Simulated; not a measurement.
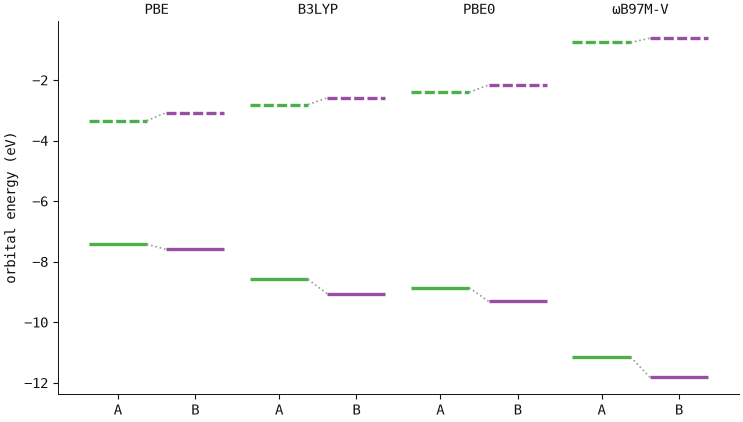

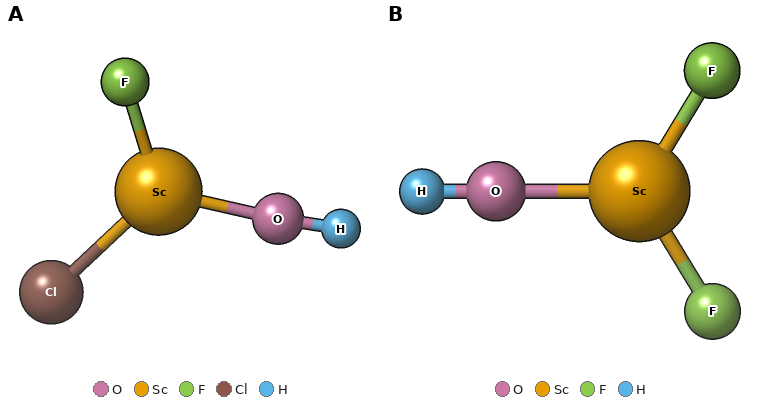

One change: A, ScHOClF (SMILES [OH][Sc]([F])[Cl]), becomes B, ScHOF₂ (SMILES [OH][Sc]([F])[F]). Cl on Sc is replaced by F. HOMO (solid) and LUMO (dashed) computed in def2-TZVPP at PBE0-D4/def2-TZVP geometries, both minima by their frequencies, gas phase.

**What does the change do to HOMO and LUMO?**

PBE: the HOMO falls by 0.17 eV, the LUMO rises by 0.27 eV, and the separation goes from 4.08 to 4.52 eV. B3LYP: the HOMO falls by 0.48 eV, the LUMO rises by 0.23 eV, and the separation goes from 5.77 to 6.48 eV. PBE0: the HOMO falls by 0.45 eV, the LUMO rises by 0.24 eV, and the separation goes from 6.45 to 7.15 eV. ωB97M-V: the HOMO falls by 0.67 eV, the LUMO rises by 0.14 eV, and the separation goes from 10.39 to 11.20 eV.

**Do the functionals agree on the effect?**

They agree on the direction for both levels; the HOMO shift lies between −0.67 and −0.17 eV and the LUMO shift between 0.14 and 0.27 eV, while the separations themselves differ by up to 6.7 eV between functionals.
